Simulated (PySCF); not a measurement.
## C3H8OSSi: NMR shielding calculation

- system: C3H8OSSi, SMILES C=CO[SiH2]SC
- method: GIAO OPBE/def2-TZVP NMR shielding, non-relativistic, gas phase (PySCF 2.14.0)

The geometry comes from this level: GFN2-xTB. It belongs to a series of runs on one base structure; here: OPBE/def2-TZVP; grid level 3. Figures and captions count atoms from 1; the log counts them from 0 in places.

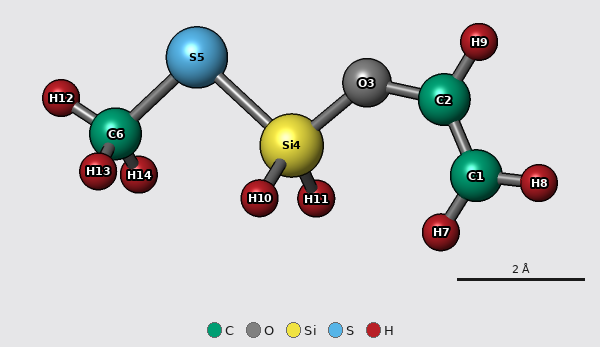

**Figure 1.** The input geometry (ball-and-stick view, seen at a tilt; atoms are numbered from 1 in the order of the input).

### Input
```
{"job": {"kind": "nmr", "xc": "OPBE", "basis": "def2-TZVP", "pop": true, "grid": 3}, "charge": 0, "multiplicity": 1}
C     -2.927623    -0.079089    -0.583994
C     -2.410863     0.988637    -0.006598
O     -1.112516     1.184360     0.275803
Si     0.177269     0.244212     0.022890
S      1.741745     1.458454     0.792718
C      3.125126     0.340505     0.415785
H     -2.312480    -0.908837    -0.882265
H     -3.981909    -0.147920    -0.771707
H     -3.016438     1.833066     0.299406
H      0.410288    -0.020705    -1.395517
H      0.109300    -1.012166     0.767315
H      4.030155     0.823441     0.766641
H      3.182897     0.178286    -0.655209
H      2.984373    -0.602692     0.932566
```

The first line tells a small driver script what to run in PySCF; the rest is the geometry in Å.

Run as:
```bash
OMP_NUM_THREADS=1 python <driver script> task.json out
```

### Log
```
coarse grid: 12552 points
cycle   1  E = -881.8964662604  dE =  5.648e-01  |g| = 7.313e-01  |ddm| = 2.893e+00
cycle   2  E = -881.6564034503  dE =  2.401e-01  |g| = 1.315e+00  |ddm| = 1.800e+00
cycle   3  E = -881.9949961629  dE = -3.386e-01  |g| = 2.432e-01  |ddm| = 1.346e+00
cycle   4  E = -882.0054663843  dE = -1.047e-02  |g| = 1.119e-01  |ddm| = 2.249e-01
cycle   5  E = -882.0082889476  dE = -2.823e-03  |g| = 4.344e-02  |ddm| = 1.006e-01
cycle   6  E = -882.0087873935  dE = -4.984e-04  |g| = 8.463e-03  |ddm| = 3.728e-02
cycle   7  E = -882.0088032221  dE = -1.583e-05  |g| = 3.200e-03  |ddm| = 7.723e-03
cycle   8  E = -882.0088059210  dE = -2.699e-06  |g| = 8.334e-04  |ddm| = 3.194e-03
final grid: 172960 points
cycle   9  E = -882.0037887328  dE = -1.286e-04  |g| = 2.356e-02  |ddm| = 8.458e-02
cycle  10  E = -882.0034472584  dE =  3.415e-04  |g| = 4.679e-02  |ddm| = 4.520e-02
cycle  11  E = -882.0038780384  dE = -4.308e-04  |g| = 7.467e-03  |ddm| = 3.390e-02
cycle  12  E = -882.0038917148  dE = -1.368e-05  |g| = 1.749e-03  |ddm| = 6.396e-03
cycle  13  E = -882.0038924687  dE = -7.539e-07  |g| = 4.817e-04  |ddm| = 1.341e-03
cycle  14  E = -882.0038925267  dE = -5.792e-08  |g| = 1.248e-04  |ddm| = 4.589e-04
cycle  15  E = -882.0038925312  dE = -4.536e-09  |g| = 3.540e-05  |ddm| = 1.433e-04
cycle  16  E = -882.0038925315  dE = -3.363e-10  |g| = 8.693e-06  |ddm| = 3.356e-05
```

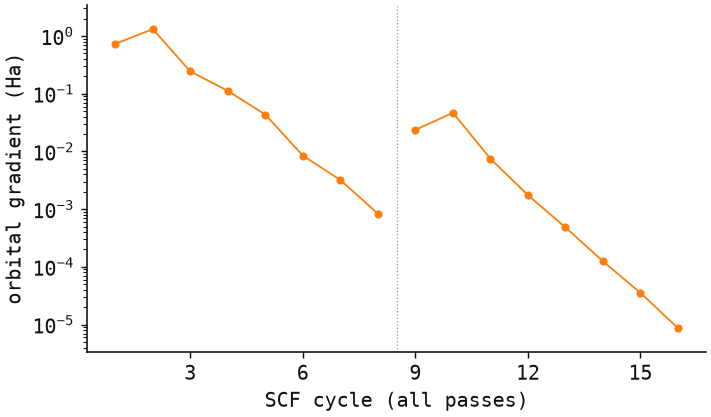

**Figure 2.** Convergence of the self-consistent field: orbital gradient against the SCF cycle. The dotted line marks the change from a coarse to the final integration grid. The first 8 cycles use a coarse grid, the final grid takes over at cycle 9, and the field converges after 16 cycles in all.

```
converged SCF energy = -882.0038925315

GIAO shielding tensors (ppm)
atom      isotropic    diamagn.    paramagn.     s11        s22        s33       span
  0 C      101.714     262.611    -160.897     12.808    125.205    167.128    154.320
  1 C       42.518     256.509    -213.991    -57.199     74.622    110.131    167.330
  2 O      215.398     387.673    -172.275    139.756    223.870    282.569    142.814
  3 Si     358.309     885.049    -526.740    319.142    338.191    417.595     98.453
  4 S      707.446    1058.817    -351.371    595.322    631.774    895.242    299.920
  5 C      181.885     247.658     -65.773    169.848    177.628    198.179     28.331
  6 H       27.544      36.387      -8.844     25.028     26.179     31.425      6.398
  7 H       27.500      26.918       0.582     26.102     26.564     29.834      3.731
  8 H       25.030      27.427      -2.398     21.788     25.722     27.579      5.791
  9 H       25.752      33.547      -7.795     22.407     24.933     29.915      7.508
 10 H       25.738      33.734      -7.996     22.352     24.876     29.987      7.635
 11 H       29.940      27.128       2.812     24.632     27.395     37.792     13.160
 12 H       29.845      30.347      -0.502     24.052     27.694     37.787     13.735
 13 H       29.855      30.617      -0.761     24.046     27.697     37.823     13.776
```

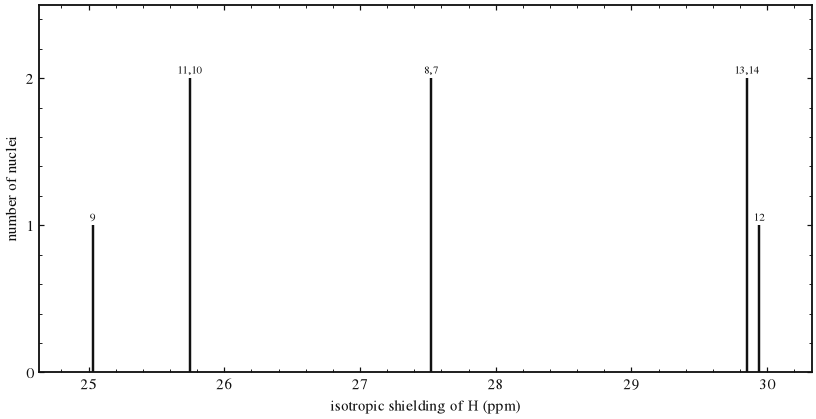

**Figure 3.** Isotropic shieldings of the hydrogen nuclei in this fixed geometry, labelled by atom number; shielding grows to the right, so chemical shift grows to the left. The least shielded is H9 (25.0 ppm), the most shielded H12 (29.9 ppm).

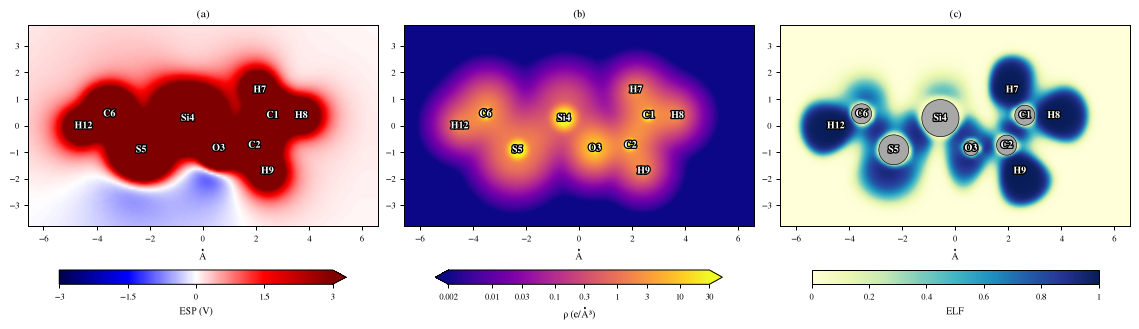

**Figure 4.** (a) molecular electrostatic potential; (b) total electron density; (c) electron localisation function on the plane of atoms C2, O3 and Si4. Grey discs, where drawn, cover atomic cores. Atoms in the plane: C, O, Si, S and H. C–C (1.32 Å): ρ is about 2.4 e/Å³ halfway; the ELF peaks at about 0.90 between the atoms; a double or triple bond. C–O (1.34 Å): ρ at the midpoint is about 2.4 e/Å³; the ELF peaks at about 0.90 between the atoms, which marks a polar covalent bond.

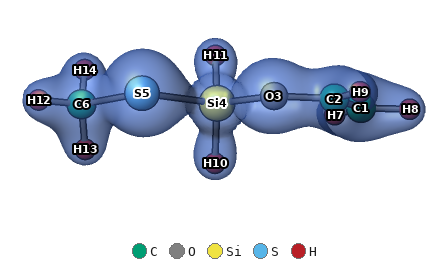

**Figure 5.** Isosurface of the total electron density at 0.6 e/Å³ (blue), seen from the side. At this value the surface is in one piece. On the grid the lowest density along these lines, outside the cores, is 2.4 e/Å³ (C–C, 1.32 Å), 1.9 e/Å³ (C–O, 1.34 Å), 1.1 e/Å³ (Si–O, 1.62 Å) and 1.2 e/Å³ (C–S, 1.82 Å).

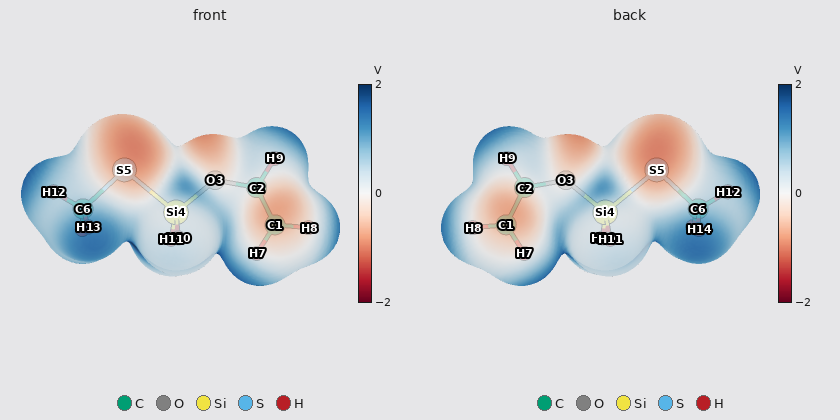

**Figure 6.** The electrostatic potential painted on the density surface at 0.004 e/bohr³, seen face on and from behind; the colour scale runs from red (negative) to blue (positive). A positive charge is drawn to the negative regions and a negative charge to the positive ones.

### Summary

| quantity | value |
| --- | --- |
| outcome | converged |
| total energy | −882.003893 hartree |
| HOMO | −5.64 eV |
| LUMO | −0.78 eV |
| dipole moment | 1.51 D |
| isotropic shielding, C | 42.5 to 181.9 ppm |
| isotropic shielding, O | 215.4 ppm |
| isotropic shielding, Si | 358.3 ppm |
| isotropic shielding, S | 707.4 ppm |
| isotropic shielding, H | 25.0 to 29.9 ppm |
| hardware | 1 CPU thread, shared host |
| wall time | 56 s |
| peak memory | 0.71 GiB |

### Remarks

Settings chosen away from the usual ones: OPBE/def2-TZVP; grid level 3.

Hardware used: one thread of Arm Neoverse V2. The machine was shared with other jobs.
